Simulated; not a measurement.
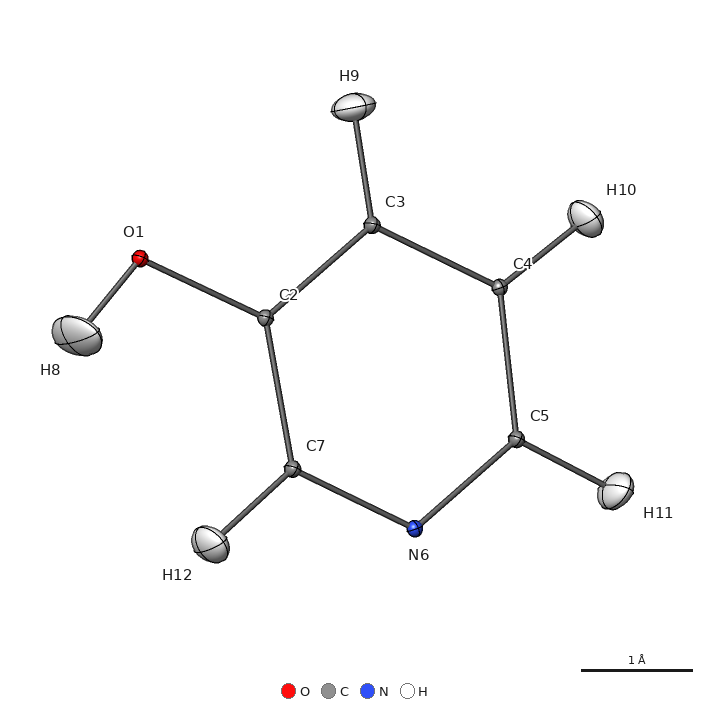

Displacement ellipsoids at the 50 % level, from the internal vibrations of the free molecule (harmonic, no overall translation or rotation; no half-axis is drawn under 0.075 Å). Vibrations computed with RKS PBE0-D4/def2-TZVP. Temperature: 400 K.

Question: Which atom moves most?

Answer: H8, with U_eq = 0.0343 Å².

Question: Does H8 move more along its bond or across it?

Answer: Across it: the root-mean-square amplitude is 0.076 Å along the bond and up to 0.280 Å across, since bending and torsion are softer than stretching.

Give the displacement parameters, one line for each set of equivalent atoms.

| atom | U_eq (Å²) | rms amplitudes (Å) |
| --- | --- | --- |
| O1 | 0.0022 | 0.037, 0.042, 0.059 |
| C2 | 0.0018 | 0.034, 0.038, 0.054 |
| C3 | 0.0023 | 0.033, 0.042, 0.064 |
| C4 | 0.0015 | 0.032, 0.038, 0.044 |
| C5 | 0.0021 | 0.029, 0.038, 0.063 |
| N6 | 0.0013 | 0.030, 0.038, 0.040 |
| C7 | 0.0023 | 0.032, 0.041, 0.064 |
| H8 | 0.0343 | 0.074, 0.137, 0.280 |
| H9 | 0.0169 | 0.080, 0.126, 0.169 |
| H10 | 0.0149 | 0.079, 0.120, 0.154 |
| H11 | 0.0180 | 0.080, 0.114, 0.186 |
| H12 | 0.0174 | 0.080, 0.120, 0.178 |

Time and hardware: a run of the PBE0-D4/def2-TZVP vibrational analysis behind this (12 atoms in its input) took 4.6 min of wall time on 4 threads of Intel Xeon. Launch command: `dft run in.yaml --threads 4 --pin off --events-out ev --progress --plain --max-ram 10444MiB`. The host was shared, so the time is rough. The program was a development build.
